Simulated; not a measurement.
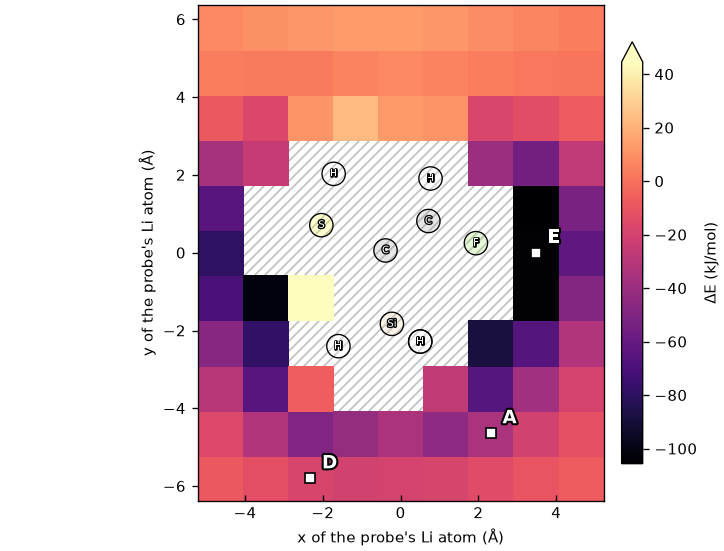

C₂H₅FSSi (SMILES FC=C([SiH3])S) with the probe Li+. 
- The probe is moved over the molecule's main plane.
- The first coordinate is: x of the probe's Li atom; the second: y of the probe's Li atom.
- Nothing is relaxed (molecule and probe rigid).
- Grid: 9 × 11 points. At 26 points there is no value (left out of the scan, as a rule where atoms come close).
- Energies are in kJ/mol, from molecule and probe far apart, each relaxed in its own basis (no counterpoise correction).
- Energies and slopes of some neighbouring points disagree (a jump in structure or state, or too coarse a mesh).
- These are results of RKS B3LYP-D4/def2-SVP, not measurements.

In the figure: one coloured cell a grid point, labelled circles for the molecule's atoms, projected on the plane, one colour for all values above the top of the scale, hatched blanks where no value was computed, lettered points.

Is A the lowest point of the computed grid?

Answer. No. A lies 71 kJ/mol above the lowest grid point, which is at x of the probe's Li atom = 3.48 Å, y of the probe's Li atom = 1.16 Å [nearest 1 F at 1.79 Å].

Rank the lettered points by energy, lowest first.

Answer. E (−104 kJ/mol), A (−35 kJ/mol), D (−18 kJ/mol).

Run time: the run behind this (11 atoms in its input) took 10 min on one thread of Arm Neoverse V1. Launch command: `dft run input.yaml --threads 1 --pin off --max-ram 2560MiB --backend cpu --events-out ev --progress --plain --runs-dir out`. The host was shared, and the program was a development build.
